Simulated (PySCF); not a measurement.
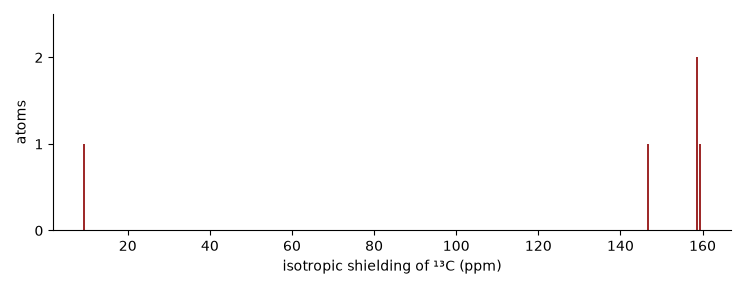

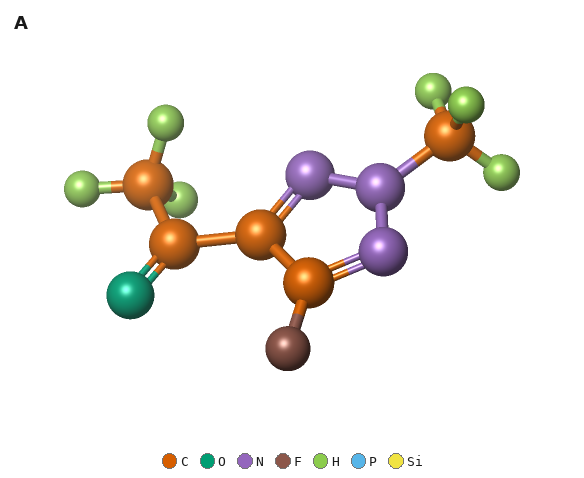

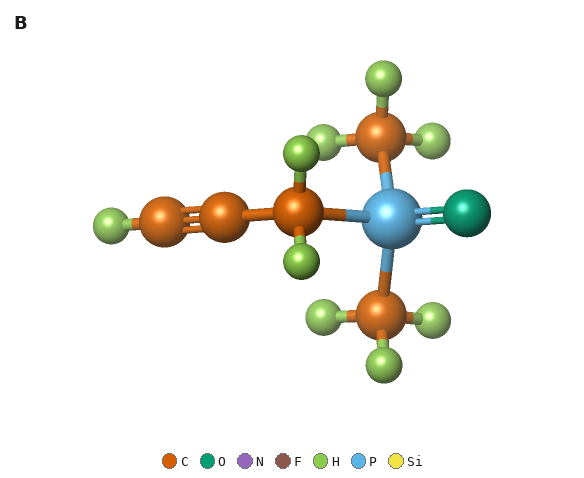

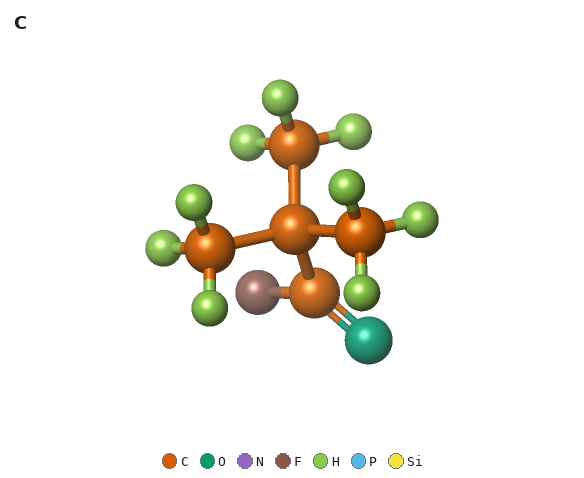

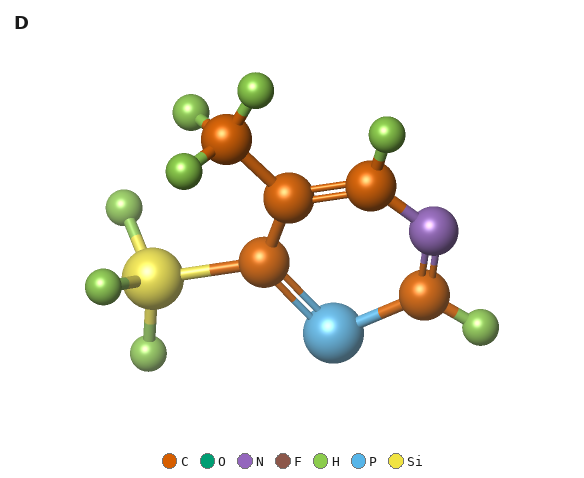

The sticks are computed shieldings of one of the molecules, for one fixed geometry (GFN2-xTB) with near-equal lines merged to their mean. Low shielding means a high chemical shift. Method: GIAO PBE0/pcSseg-1 NMR shielding, non-relativistic, gas phase (PySCF 2.14.0).

### Which molecule gives this pattern?

C, `CC(C)(C)C(=O)F`. Its 5 C atoms give lines at 9.3, 146.6, 158.6 (2 atoms), 159.3 ppm.

The geometry is semi-empirical. Around P, Si such bond lengths and angles can be off by a tenth of an ångström or more and by several degrees, and values that hang on the shape move with them.

Timing: 4 timed runs behind this (PBE0/pcSseg-1 NMR shielding; inputs of 16 atoms) took 60 s to 1.8 min of wall time each, on one thread (processor not recorded).
